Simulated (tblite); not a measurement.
Geometry relaxation, with input and output: GaBr3

GaBr3 (gallium tribromide), computed with GFN2-xTB geometry optimisation, gas phase (tblite 0.8.0).

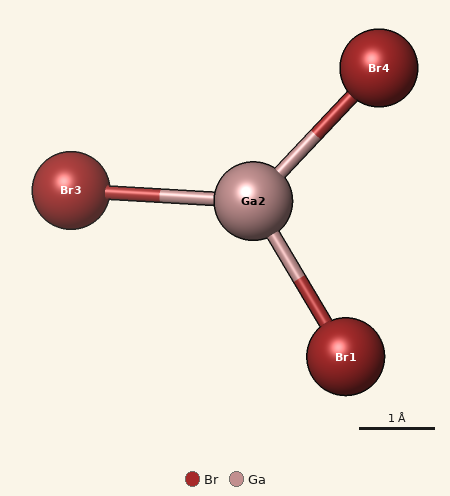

Figure 1. The structure as given in the input (ball-and-stick view, seen at a tilt; atoms are numbered from 1 in the order of the input). Sticks mark near contacts. Bond lengths as drawn: Br–Ga 2.44 to 2.61 Å.

Input:
```
{"job": {"kind": "relax", "xc": "GFN2-xTB", "basis": "xTB"}, "charge": 0, "multiplicity": 1}
Br    -1.158000     2.058000    -0.049300
Ga     0.091500    -0.034200     0.121900
Br     2.692600    -0.193900    -0.050200
Br    -1.605700    -1.820300    -0.068100
```

The first line tells a small driver script what to run in tblite; the rest is the geometry in Å.

Machine: 1 CPU thread, shared host.

Run as:
```bash
OMP_NUM_THREADS=1 python <driver script> task.json out
```

The program's output:
```
step      E/eV     max force
  0    -370.32404    1.718
  1    -370.39906    1.667
  2    -370.83776    0.688
  3    -370.84674    0.839
  4    -370.88369    0.298
  5    -370.88826    0.301
  6    -370.91423    0.418
  7    -370.93156    0.438
  8    -370.95229    0.279
  9    -370.95631    0.192
 10    -370.95758    0.087
 11    -370.95789    0.048
 12    -370.95797    0.049
 13    -370.95817    0.062
 14    -370.95843    0.069
 15    -370.95873    0.053
 16    -370.95885    0.021
 17    -370.95887    0.006
```

Trajectory as extended XYZ (Å, eV, eV/Å), 18 frames, from step=0 to step=17:
```
4
Properties=species:S:1:pos:R:3:forces:R:3 step=0 energy=-370.32404
Br   -1.1580    2.0580   -0.0493    0.6400  -0.7210   0.1230
Ga    0.0915   -0.0342    0.1219    0.1740  -0.0230  -0.4190
Br    2.6926   -0.1939   -0.0502   -1.7090   0.0870   0.1560
Br   -1.6057   -1.8203   -0.0681    0.8950   0.6570   0.1400
4
Properties=species:S:1:pos:R:3:forces:R:3 step=1 energy=-370.39906
Br   -1.1488    2.0477   -0.0476    0.6160  -0.6670   0.1170
Ga    0.0940   -0.0346    0.1159    0.1820  -0.0240  -0.3980
Br    2.6682   -0.1926   -0.0479   -1.6580   0.0830   0.1490
Br   -1.5929   -1.8109   -0.0661    0.8600   0.6080   0.1320
4
Properties=species:S:1:pos:R:3:forces:R:3 step=2 energy=-370.83776
Br   -1.0749    1.9676   -0.0335    0.3300  -0.0780   0.0640
Ga    0.1158   -0.0374    0.0682   -0.0740   0.0280  -0.2040
Br    2.4692   -0.1827   -0.0301   -0.6840   0.0050   0.0720
Br   -1.4896   -1.7379   -0.0503    0.4280   0.0450   0.0680
4
Properties=species:S:1:pos:R:3:forces:R:3 step=3 energy=-370.84674
Br   -1.0268    1.9218   -0.0244    0.0310   0.4810   0.0320
Ga    0.1260   -0.0383    0.0372   -0.8180   0.1420  -0.0730
Br    2.3443   -0.1772   -0.0186    0.8320  -0.1040   0.0150
Br   -1.4231   -1.6968   -0.0400   -0.0450  -0.5190   0.0260
4
Properties=species:S:1:pos:R:3:forces:R:3 step=4 energy=-370.88369
Br   -1.0481    1.9473   -0.0282    0.1730   0.1990   0.0450
Ga    0.1147   -0.0366    0.0506   -0.2320   0.0600  -0.1320
Br    2.4072   -0.1806   -0.0237   -0.1320  -0.0350   0.0430
Br   -1.4533   -1.7205   -0.0444    0.1920  -0.2240   0.0440
4
Properties=species:S:1:pos:R:3:forces:R:3 step=5 energy=-370.88826
Br   -1.0431    1.9480   -0.0271    0.1450   0.2340   0.0410
Ga    0.1112   -0.0357    0.0471   -0.2110   0.0590  -0.1210
Br    2.3997   -0.1809   -0.0225   -0.0890  -0.0380   0.0400
Br   -1.4472   -1.7218   -0.0432    0.1550  -0.2550   0.0400
4
Properties=species:S:1:pos:R:3:forces:R:3 step=6 energy=-370.91423
Br   -1.0068    1.9678   -0.0182   -0.0290   0.4170   0.0190
Ga    0.0774   -0.0267    0.0198    0.0390   0.0310  -0.0550
Br    2.3540   -0.1851   -0.0132    0.0550  -0.0440   0.0210
Br   -1.4041   -1.7465   -0.0341   -0.0650  -0.4030   0.0160
4
Properties=species:S:1:pos:R:3:forces:R:3 step=7 energy=-370.93156
Br   -0.9821    1.9965   -0.0114   -0.0960   0.4270   0.0070
Ga    0.0494   -0.0187   -0.0006    0.1960  -0.0030  -0.0180
Br    2.3294   -0.1899   -0.0063    0.0290  -0.0360   0.0070
Br   -1.3762   -1.7784   -0.0274   -0.1290  -0.3870   0.0040
4
Properties=species:S:1:pos:R:3:forces:R:3 step=8 energy=-370.95229
Br   -0.9471    2.0552   -0.0009   -0.1030   0.2590  -0.0110
Ga    0.0073   -0.0058   -0.0318    0.2690  -0.0530   0.0400
Br    2.2981   -0.1988    0.0041   -0.0700  -0.0150  -0.0150
Br   -1.3379   -1.8411   -0.0171   -0.0960  -0.1910  -0.0130
4
Properties=species:S:1:pos:R:3:forces:R:3 step=9 energy=-370.95631
Br   -0.9399    2.0774    0.0016   -0.0610   0.1180  -0.0170
Ga   -0.0009   -0.0029   -0.0392    0.1790  -0.0410   0.0570
Br    2.2914   -0.2017    0.0065   -0.0800  -0.0090  -0.0210
Br   -1.3301   -1.8632   -0.0146   -0.0380  -0.0680  -0.0180
4
Properties=species:S:1:pos:R:3:forces:R:3 step=10 energy=-370.95758
Br   -0.9425    2.0827    0.0011   -0.0210   0.0320  -0.0170
Ga    0.0031   -0.0038   -0.0373    0.0680  -0.0100   0.0540
Br    2.2926   -0.2022    0.0058   -0.0510  -0.0110  -0.0190
Br   -1.3327   -1.8671   -0.0152    0.0040  -0.0110  -0.0180
4
Properties=species:S:1:pos:R:3:forces:R:3 step=11 energy=-370.95789
Br   -0.9461    2.0816   -0.0001   -0.0010   0.0000  -0.0150
Ga    0.0081   -0.0050   -0.0338   -0.0030   0.0100   0.0470
Br    2.2945   -0.2021    0.0045   -0.0180  -0.0140  -0.0160
Br   -1.3360   -1.8650   -0.0164    0.0220   0.0050  -0.0150
4
Properties=species:S:1:pos:R:3:forces:R:3 step=12 energy=-370.95797
Br   -0.9470    2.0809   -0.0006    0.0020  -0.0030  -0.0140
Ga    0.0094   -0.0051   -0.0321   -0.0200   0.0140   0.0430
Br    2.2945   -0.2022    0.0040   -0.0060  -0.0150  -0.0140
Br   -1.3365   -1.8640   -0.0170    0.0230   0.0040  -0.0140
4
Properties=species:S:1:pos:R:3:forces:R:3 step=13 energy=-370.95817
Br   -0.9483    2.0802   -0.0021    0.0060  -0.0050  -0.0110
Ga    0.0111   -0.0049   -0.0275   -0.0480   0.0200   0.0330
Br    2.2937   -0.2032    0.0024    0.0210  -0.0160  -0.0110
Br   -1.3361   -1.8626   -0.0185    0.0220   0.0010  -0.0110
4
Properties=species:S:1:pos:R:3:forces:R:3 step=14 energy=-370.95843
Br   -0.9489    2.0809   -0.0043    0.0060  -0.0040  -0.0070
Ga    0.0112   -0.0036   -0.0210   -0.0630   0.0210   0.0200
Br    2.2919   -0.2052    0.0002    0.0400  -0.0150  -0.0060
Br   -1.3337   -1.8626   -0.0206    0.0170  -0.0020  -0.0070
4
Properties=species:S:1:pos:R:3:forces:R:3 step=15 energy=-370.95873
Br   -0.9486    2.0839   -0.0070    0.0020  -0.0010  -0.0010
Ga    0.0088   -0.0012   -0.0129   -0.0510   0.0140   0.0030
Br    2.2892   -0.2085   -0.0025    0.0410  -0.0110  -0.0010
Br   -1.3290   -1.8646   -0.0233    0.0080  -0.0020  -0.0010
4
Properties=species:S:1:pos:R:3:forces:R:3 step=16 energy=-370.95885
Br   -0.9477    2.0868   -0.0081   -0.0020   0.0010   0.0010
Ga    0.0058    0.0005   -0.0095   -0.0200   0.0050  -0.0040
Br    2.2881   -0.2105   -0.0036    0.0190  -0.0060   0.0010
Br   -1.3257   -1.8672   -0.0245    0.0030   0.0000   0.0010
4
Properties=species:S:1:pos:R:3:forces:R:3 step=17 energy=-370.95887
Br   -0.9472    2.0878   -0.0080   -0.0040   0.0010   0.0010
Ga    0.0045    0.0009   -0.0099   -0.0020   0.0010  -0.0030
Br    2.2882   -0.2109   -0.0035    0.0040  -0.0040   0.0010
Br   -1.3251   -1.8683   -0.0243    0.0020   0.0010   0.0010
```

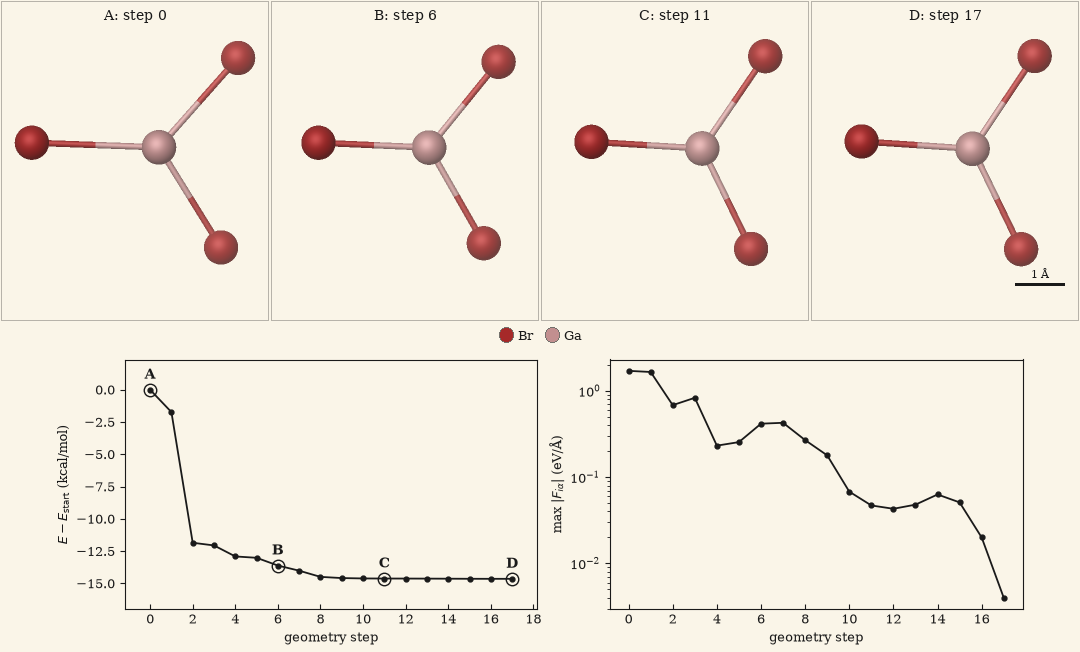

Figure 2. Frames of the relaxation (ball-and-stick view, seen at a tilt) above the curves, on which the letters mark them (steps are counted from 0).

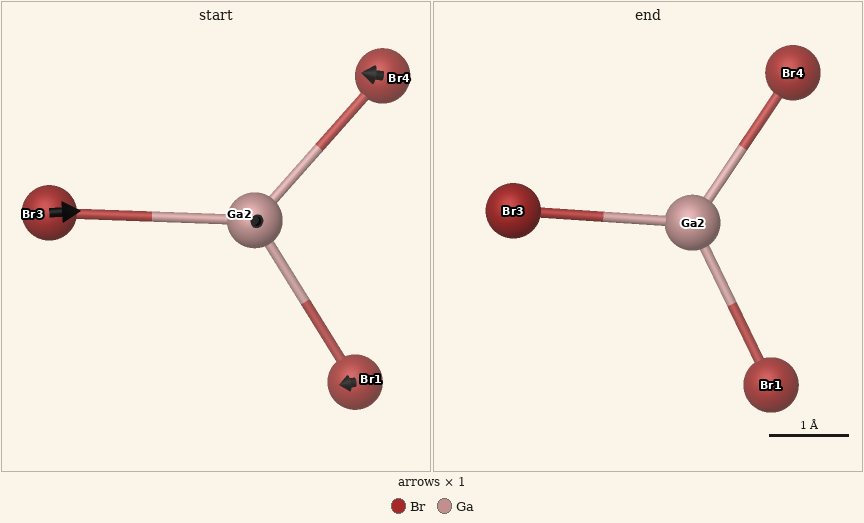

Figure 3. Before (left) and after (right) the relaxation, at one scale (ball-and-stick view, seen at a tilt). The black arrows give the displacements, at true length. Br3 moves most after the best rigid fit: 0.41 Å. By element the largest moves are Br 0.41 Å, Ga 0.16 Å. Among the contacts that change: Ga2–Br3 2.612 → 2.294 Å, Ga2–Br4 2.471 → 2.294 Å, Br1–Ga2 2.443 → 2.294 Å. Among the angles that change: Br1–Ga2–Br4 105.2° → 120.1°, Br3–Ga2–Br4 129.4° → 120.1°, Br1–Ga2–Br3 123.9° → 119.8°. Over 17 geometry steps the energy falls by 14.6 kcal/mol. Largest force component: 1.7 eV/Å at the start, 0.004 eV/Å at the end. (Atoms are counted from 1 in the order of the input.)

Results in brief:

```json
{"quantity": "outcome", "value": "converged"}
{"quantity": "total energy", "value": "−370.9589 eV"}
{"quantity": "peak memory", "value": "0.19 GiB"}
```

Cost: the GFN2-xTB geometry optimisation behind this (4 atoms in its input) took 0.1 s (wall time) on one thread of Arm Neoverse V1. The machine was shared, so the time is rough.
